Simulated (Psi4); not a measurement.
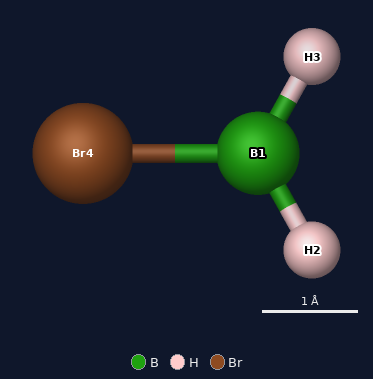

The input geometry (ball-and-stick view, seen on its broad side; atoms are numbered from 1 in the order of the input). Bond lengths as drawn: B–Br 1.84 Å and B–H 1.17 Å.

**BH2Br: excited-state calculation**

- system: BH2Br, SMILES [H]B([H])Br
- method: EOM-CCSD/aug-pcseg-0, RHF (Psi4 1.11)

The geometry comes from this level: GFN2-xTB.

**The input (calc.inp)**
```
memory 1600 MB

molecule {
  B
  H 1 R2
  H 1 R3 2 A3
  Br 1 R4 3 A4 2 D4

  R2 = 1.169644
  R3 = 1.16961
  A3 = 121.85617
  R4 = 1.841674
  A4 = 119.08166
  D4 = -179.99499
  units angstrom
  symmetry c1
  no_reorient
  no_com
}

set {
  basis aug-pcseg-0
  scf_type pk
  roots_per_irrep [4]
  screening density
  s_orthogonalization partialcholesky
}

properties("eom-ccsd", properties=['oscillator_strength'])
print_variables()
```

Run on 1 thread of Intel Xeon (Granite Rapids), 64 GiB of memory available, shared host.

Launch command:
```bash
psi4 -n 1 calc.inp calc.out
```

**Output**
```
Psi4 1.11 release

   => Loading Basis Set <=

    Name: AUG-PCSEG-0
    Role: ORBITAL
    Keyword: BASIS

         ---------------------------------------------------------
                                   SCF
                              RHF Reference
                        1 Threads,   1525 MiB Core
         ---------------------------------------------------------

  ==> Geometry <==

    Molecular point group: c1
    Full point group: C1

    Geometry (in Angstrom), charge = 0, multiplicity = 1:

       Center              X                  Y                   Z               Mass
    ------------   -----------------  -----------------  -----------------  -----------------
         B           -0.000120798434     1.370856948812     0.761821303548    11.009305360000
         H           -0.000120798434     1.370856948812     1.931465303548     1.007825032230
         H           -0.000120798434     2.364295241154     0.144514320429     1.007825032230
         BR           0.000019936991    -0.238937656368    -0.132787231848    78.918337600000

  Running in c1 symmetry.

  Rotational constants: A =      8.00301  B =      0.39968  C =      0.38067 [cm^-1]
  Rotational constants: A = 239924.16398  B =  11982.12268  C =  11412.18349 [MHz]
  Nuclear repulsion =   69.216682087519118

  Charge       = 0
  Multiplicity = 1
  Electrons    = 42
  Nalpha       = 21
  Nbeta        = 21

  ==> Algorithm <==

  SCF Algorithm Type is PK.
  DIIS enabled.
  MOM disabled.
  Fractional occupation disabled.
  Guess Type is SAD.
  Energy threshold   = 1.00e-10
  Density threshold  = 1.00e-10
  Integral threshold = 1.00e-12

  ==> Primary Basis <==

  Basis Set: AUG-PCSEG-0
    Blend: AUG-PCSEG-0
    Number of shells: 25
    Number of basis functions: 45
    Number of Cartesian functions: 46
    Spherical Harmonics?: true
    Max angular momentum: 2

RuntimeError:
Fatal Error: SCREENING=DENSITY has not been implemented for PK.

Printing out the relevant lines from the Psithon --> Python processed input file:
    core.set_global_option("BASIS", "aug-pcseg-0")
    core.set_global_option("SCF_TYPE", "pk")
    core.set_global_option("ROOTS_PER_IRREP", [4])
    core.set_global_option("SCREENING", "density")
    core.set_global_option("S_ORTHOGONALIZATION", "partialcholesky")
--> properties("eom-ccsd", properties=['oscillator_strength'])
    print_variables()

!----------------------------------------------------------------------------------!
!                                                                                  !
! Fatal Error: SCREENING=DENSITY has not been implemented for PK.                  !
!                                                                                  !
!----------------------------------------------------------------------------------!

    Psi4 run time: 0:00:00.19
```

**Outcome**

```tsv
quantity	value
outcome	refused by the program
```

**Diagnosis**

Settings chosen away from the usual ones: screening set to density; s_orthogonalization set to partialcholesky. The program refused the input: “Fatal Error: SCREENING=DENSITY has not been implemented for PK.”

The Psi4 run behind this (4 atoms in its input) lasted 1.1 s of wall time on one thread of Intel Xeon 6975P-C (Granite Rapids). The machine was shared with other jobs.
